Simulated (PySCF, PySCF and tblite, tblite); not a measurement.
**C₄H₉NSe: a path driven as pyramidal inversion, and NMR exchange**

How fast is pyramidal inversion in C₄H₉NSe (`C1C[Se]CCN1`), and when do the exchanging lines merge?

Computed with tblite 0.8.0 (tight binding) and PySCF 2.14.0 (DFT, with response routines of our own); each step states its level. Atoms count from 0 throughout.

### Step 1. The starting structure

15 atoms, charge 0, multiplicity 1; geometry from: force field or distance geometry start.

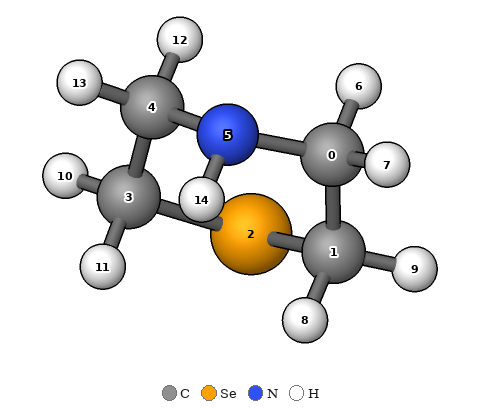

The starting geometry (carbon grey, selenium orange, nitrogen blue, hydrogen white), atoms numbered.

### Step 2. GFN2-xTB relaxation, start minimum

What the job is given:

```
{"job": {"xc": "GFN2-xTB", "basis": "xTB", "kind": "relax"}, "charge": 0, "multiplicity": 1}
C      1.397800     0.263300    -0.063600
C      1.050100    -1.220600     0.011300
Se    -0.494800    -1.643200    -1.067300
C     -1.582200    -0.304400    -0.146100
C     -0.914900     1.062100    -0.193900
N      0.342200     1.099400     0.550300
H      1.549400     0.567300    -1.126200
H      2.352100     0.448500     0.478000
H      0.868600    -1.524600     1.075600
H      1.910500    -1.817600    -0.353900
H     -2.578900    -0.262700    -0.630100
H     -1.731300    -0.627000     0.920300
H     -0.746000     1.358600    -1.250100
H     -1.603600     1.812500     0.233200
H      0.176500     0.796400     1.540600
```

On the command line:

```console
OMP_NUM_THREADS=1 python ens_run.py task.json out
```

The driver reads the study from task.json and runs its stages one after another.

Standard output:

```text
step      E/eV     max force
  0    -523.39219    1.352
  1    -523.47442    0.619
  2    -523.50946    0.331
  3    -523.52009    0.223
  4    -523.52696    0.186
  5    -523.53011    0.140
  6    -523.53310    0.145
  7    -523.53479    0.130
  8    -523.53619    0.102
  9    -523.53703    0.076
 10    -523.53766    0.056
 11    -523.53826    0.069
 12    -523.53899    0.091
 13    -523.53976    0.079
 14    -523.54040    0.077
 15    -523.54088    0.056
 16    -523.54124    0.059
 17    -523.54146    0.042
 18    -523.54157    0.024
 19    -523.54163    0.024
 20    -523.54168    0.019
 21    -523.54173    0.020
 22    -523.54177    0.018
 23    -523.54181    0.025
 24    -523.54185    0.023
 25    -523.54189    0.019
 26    -523.54193    0.015
 27    -523.54195    0.019
 28    -523.54197    0.020
 29    -523.54199    0.015
 30    -523.54200    0.012
 31    -523.54201    0.008
 32    -523.54202    0.009
 33    -523.54203    0.010
 34    -523.54204    0.009
 35    -523.54206    0.009
 36    -523.54206    0.007
 37    -523.54207    0.006
 38    -523.54207    0.006
 39    -523.54208    0.008
 40    -523.54209    0.009
 41    -523.54210    0.008
 42    -523.54211    0.006
 43    -523.54211    0.004
 44    -523.54211    0.003
 45    -523.54212    0.003
 46    -523.54212    0.003
```

Gain 0.150 eV; displacement 0.05 Å root mean square.

### Step 3. Relaxed scan, inversion

What the job is given:

```
{"job": {"xc": "GFN2-xTB", "basis": "xTB", "coordinate": [["t", [14, 4, 0, 5], 0.3333333333333333], ["t", [4, 0, 14, 5], 0.3333333333333333], ["t", [0, 14, 4, 5], 0.3333333333333333]], "kind": "drive"}, "charge": 0, "multiplicity": 1}
C      1.378272     0.263872    -0.041861
C      1.087217    -1.234173     0.021019
Se    -0.520784    -1.683599    -1.028521
C     -1.611938    -0.300643    -0.141703
C     -0.909827     1.055210    -0.179775
N      0.353607     1.115434     0.524181
H      1.518122     0.565120    -1.084768
H      2.309586     0.464268     0.498236
H      0.908569    -1.559236     1.049489
H      1.908258    -1.812757    -0.402079
H     -2.563626    -0.265992    -0.671764
H     -1.783097    -0.628284     0.887231
H     -0.721565     1.339757    -1.219741
H     -1.571209     1.806523     0.264367
H      0.214000     0.882489     1.503777
```

Standard output:

```text
point  coordinate     E/eV
  0    -25.800     -523.50437
  1    -17.900     -523.41766
  2     -9.300     -523.32855
  3     -0.300     -523.28046
  4      8.800     -523.29436
  5     17.600     -523.35854
  6     25.800     -523.43727
  7     32.900     -523.47862
```

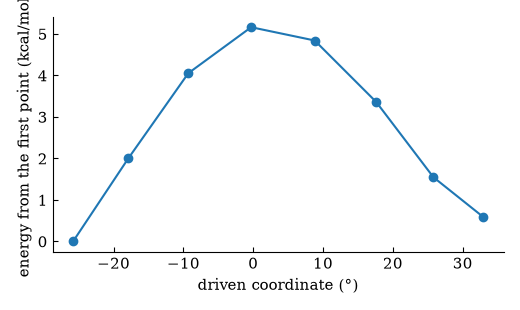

Energy along the scan.

### Step 4. Nudged elastic band, leg 1

Changed since step 3:

```diff
@@ -1,2 +1,2 @@
-{"job": {"xc": "GFN2-xTB", "basis": "xTB", "coordinate": [["t", [14, 4, 0, 5], 0.3333333333333333], ["t", [4, 0, 14, 5], 0.3333333333333333], ["t", [0, 14, 4, 5], 0.3333333333333333]], "kind": "drive"}, "charge": 0, "multiplicity": 1}
+{"job": {"xc": "GFN2-xTB", "basis": "xTB", "kind": "neb"}, "charge": 0, "multiplicity": 1}
 C      1.378272     0.263872    -0.041861
```

Standard output:

```text
image   E - E0 / eV
  0       0.0000
  1       0.0306
  2       0.1498
  3       0.2648
  4       0.1765
  5       0.0893
  6       0.0616
```

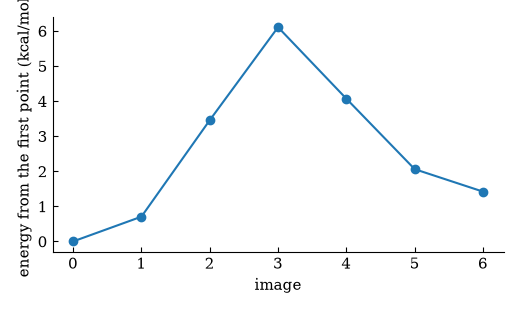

Energy along the band.

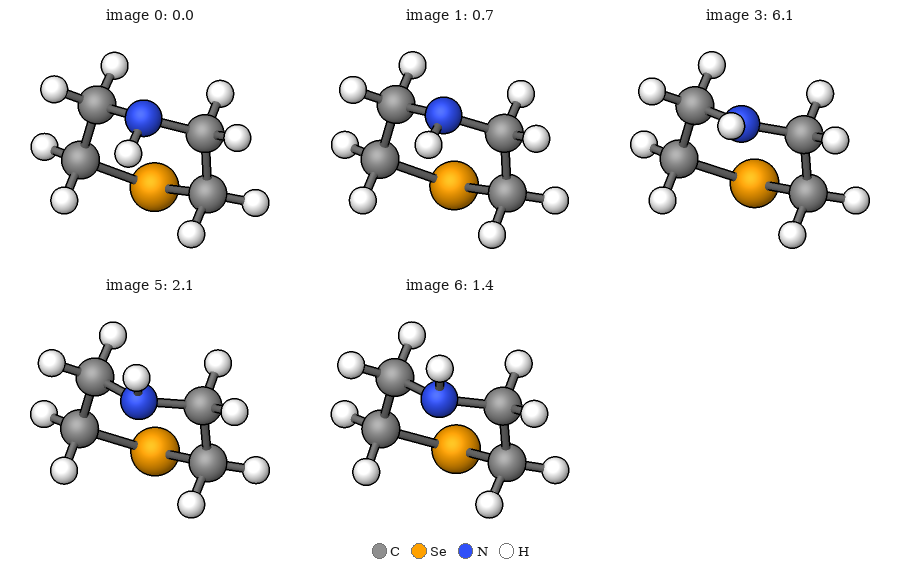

Images along the band, with energies in kcal/mol.

### Step 5. Saddle search, leg 1

What the job is given:

```
{"job": {"xc": "GFN2-xTB", "basis": "xTB", "kind": "saddle"}, "charge": 0, "multiplicity": 1}
C      1.374797     0.222671     0.007232
C      1.094879    -1.280418    -0.005379
Se    -0.511941    -1.666007    -1.081018
C     -1.642609    -0.333338    -0.167955
C     -0.937354     1.022685    -0.133534
N      0.297771     0.965593     0.583461
H      1.544804     0.554017    -1.031209
H      2.287314     0.410066     0.578336
H      0.913243    -1.654541     1.003562
H      1.914342    -1.837559    -0.460293
H     -2.577112    -0.285139    -0.726751
H     -1.835013    -0.700188     0.841623
H     -0.752718     1.343946    -1.172693
H     -1.595439     1.756206     0.338533
H      0.425036     1.482009     1.426085
```

Standard output:

```text
step      E/eV     max force
  0    -523.27730   0.0583
  1    -523.27870   0.0152
  2    -523.27871   0.0010
lowest wavenumbers (cm-1): -664.1 149.5 211.9 247.0 355.2 378.9
```

Point group Cs; 1 imaginary mode, 664i cm⁻¹, carried by H14, N5. Steps downhill from it reached both ends.

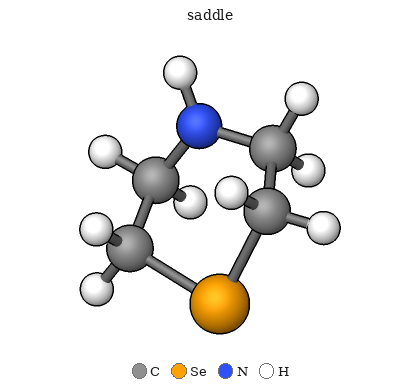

The saddle point.

### Step 6. Shieldings, start: revPBE/pcSseg-1 in chloroform

What the job is given:

```
{"job": {"kind": "nmr", "xc": "revPBE", "basis": "pcSseg-1", "solvent": "chloroform", "pop": false}, "charge": 0, "multiplicity": 1}
C      1.378272     0.263872    -0.041861
C      1.087217    -1.234173     0.021019
Se    -0.520784    -1.683599    -1.028521
C     -1.611938    -0.300643    -0.141703
C     -0.909827     1.055210    -0.179775
N      0.353607     1.115434     0.524181
H      1.518122     0.565120    -1.084768
H      2.309586     0.464268     0.498236
H      0.908569    -1.559236     1.049489
H      1.908258    -1.812757    -0.402079
H     -2.563626    -0.265992    -0.671764
H     -1.783097    -0.628284     0.887231
H     -0.721565     1.339757    -1.219741
H     -1.571209     1.806523     0.264367
H      0.214000     0.882489     1.503777
```

Standard output:

```text
coarse grid: 55424 points
cycle   1  E = -2613.5297610377  dE = -5.329e-01  |g| = 9.164e-01  |ddm| = 3.625e+00
cycle   2  E = -2613.4303718090  dE =  9.939e-02  |g| = 9.690e-01  |ddm| = 1.354e+00
cycle   3  E = -2613.5768546185  dE = -1.465e-01  |g| = 3.195e-01  |ddm| = 1.173e+00
cycle   4  E = -2613.6029952252  dE = -2.614e-02  |g| = 4.944e-02  |ddm| = 3.736e-01
cycle   5  E = -2613.6034549880  dE = -4.598e-04  |g| = 2.217e-02  |ddm| = 5.603e-02
cycle   6  E = -2613.6035676414  dE = -1.127e-04  |g| = 3.333e-03  |ddm| = 2.163e-02
cycle   7  E = -2613.6035691282  dE = -1.487e-06  |g| = 1.516e-03  |ddm| = 4.140e-03
final grid: 117248 points
cycle   8  E = -2613.6035314069  dE =  6.033e-07  |g| = 2.484e-03  |ddm| = 4.795e-03
cycle   9  E = -2613.6035292250  dE =  2.182e-06  |g| = 4.173e-03  |ddm| = 5.512e-03
cycle  10  E = -2613.6035326232  dE = -3.398e-06  |g| = 3.572e-04  |ddm| = 3.363e-03
cycle  11  E = -2613.6035326537  dE = -3.050e-08  |g| = 3.386e-05  |ddm| = 3.367e-04
cycle  12  E = -2613.6035326540  dE = -3.047e-10  |g| = 1.535e-05  |ddm| = 6.426e-05
converged SCF energy = -2613.6035326540

GIAO shielding tensors (ppm)
atom      isotropic    diamagn.    paramagn.     s11        s22        s33       span
  0 C      127.454     244.070    -116.616    116.654    127.613    138.096     21.442
  1 C      149.776     248.224     -98.447    132.975    155.336    161.018     28.043
  2 Se    1505.258    2998.242   -1492.984   1135.330   1568.544   1811.899    676.568
  3 C      149.771     248.224     -98.453    132.973    155.325    161.014     28.041
  4 C      127.457     244.066    -116.609    116.659    127.611    138.101     21.442
  5 N      203.214     319.900    -116.686    174.112    179.602    255.928     81.816
  6 H       28.538      29.492      -0.954     24.529     27.918     33.168      8.639
  7 H       28.048      28.529      -0.481     22.538     27.211     34.395     11.858
  8 H       28.897      30.340      -1.443     23.582     27.481     35.627     12.045
  9 H       29.618      29.345       0.273     25.081     27.081     36.692     11.611
 10 H       29.618      29.344       0.274     25.082     27.081     36.691     11.609
 11 H       28.897      30.339      -1.442     23.582     27.481     35.627     12.045
 12 H       28.537      29.490      -0.952     24.527     27.917     33.167      8.639
 13 H       28.049      28.528      -0.480     22.537     27.213     34.396     11.859
 14 H       31.294      33.328      -2.034     25.289     29.830     38.763     13.474
```

It took 17 s on 1 thread of INTEL XEON PLATINUM 8581C at 2.10GHz, shared host; peak memory 0.78 GiB.

This run: HOMO -4.64 eV, LUMO -0.34 eV; dipole 1.68 D.

(Continued in part 2 of 2.)

Hardware for the timed runs behind this: one thread of Intel Xeon Platinum 8581C. The machines were shared with other jobs.
